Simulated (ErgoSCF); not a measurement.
# H2S (hydrogen sulfide) at SVWN5/cc-pVDZ (step length 0.2)

We compute a single-point energy of H2S (hydrogen sulfide). 

The results are computed with ErgoSCF 3.8.

2 further runs of the same task are left out: 1 that didn't finish, 1 set aside as unsound or not needed.

## Step 1: The structure to begin with

H2S: 3 atoms, total charge 0, spin state singlet. SMILES: `S`. The coordinates come from a PBE0-D4/def2-TZVP relaxation.

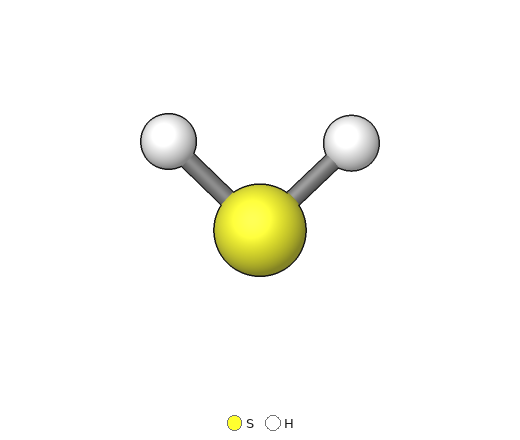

The structure, seen from a chosen angle (sulfur yellow, hydrogen white).

## Step 2: The energy at SVWN5/cc-pVDZ (step length 0.2)

Input file input.ego:

```
set_nthreads(1)
molecule_inline
S    0.93635929  -0.53025715   0.46090420
H    0.18500419   1.88537975   0.30689152
H   -1.12136348  -1.35512260  -0.76779572
EOF
basis = "cc-pVDZ"
scf.output_mulliken_pop = 1
scf.max_number_of_iterations = 80
scf.step_length_start = 0.2
scf.use_diagonalization = 1
scf.use_diis_always = 1
tmpdir = "."
run "SVWN5"
```

The basis set cc-pVDZ is read from a file made from the Basis Set Exchange's data (not shown).

Command:

```console
$ ergo input.ego
```

The program printed:

```text
[...]
INSC SCF_general constructor, number of basis functions: 28
[...]
INSC Energy   1 =       -191.73088260091
[...]
INDE E_LUMO =         -0.00160688240
[...]
INSC Energy  13 =       -397.99182153763  ( diff     -0.000000000000512 )
[...]
RESC CONVERGED after  13 iterations.
RESC FINAL ENERGY:       -397.99182153763
[...]
INSC SCF: dipole_moment_x [atomic units] =      -0.42434246
INSC SCF: dipole_moment_y [atomic units] =       0.24032465
INSC SCF: dipole_moment_z [atomic units] =      -0.20887130
[...]
```

Run time: 3.3 s. Hardware: 1 thread of Arm Neoverse N1, shared host; peak memory 0.26 GiB.

## Step 3: Outcome

Level: SVWN5/cc-pVDZ (step length 0.2).

```
     quantity          value
 total energy  -397.99182 Eh
dipole moment         1.35 D
```
